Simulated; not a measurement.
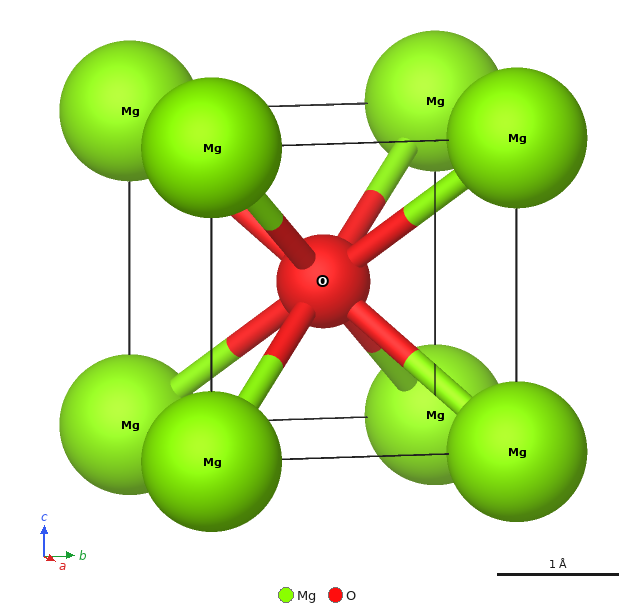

We look at a ball-and-stick model of the crystal slightly off an axis. The parallelepiped is the conventional unit cell.

MgO, space group Pm-3m (No. 221), a = 2.63 Å, b = 2.63 Å, c = 2.63 Å, α = 90.00°, β = 90.00°, γ = 90.00°.

The calculation: unnamed code, DFT, PBEsol, plane waves, PAW, with a plane-wave cutoff of 420 eV, an 8×8×8 mesh of k-points, no spin polarisation.

Question: Metal or not?

Answer: A semiconductor at this level, with a gap of 2.47 eV, indirect; the smallest direct gap is 3.48 eV.

Question: How strongly do the electrons screen (ε∞)?

Answer: ε∞ averages 3.8.

Origin of the cell: a structure type filled with these elements by a generator (whether the compound takes this form wasn't checked). Earlier steps of the study may have refined or changed the cell and positions. It was the input of a calculation with the program.

Cost: the PBEsol phonon run behind this took 4.8 s of wall time on 2 threads of Intel Xeon 6975P-C (Granite Rapids), with a peak memory of 0.42 GiB. The host was shared, and the program was a development build.
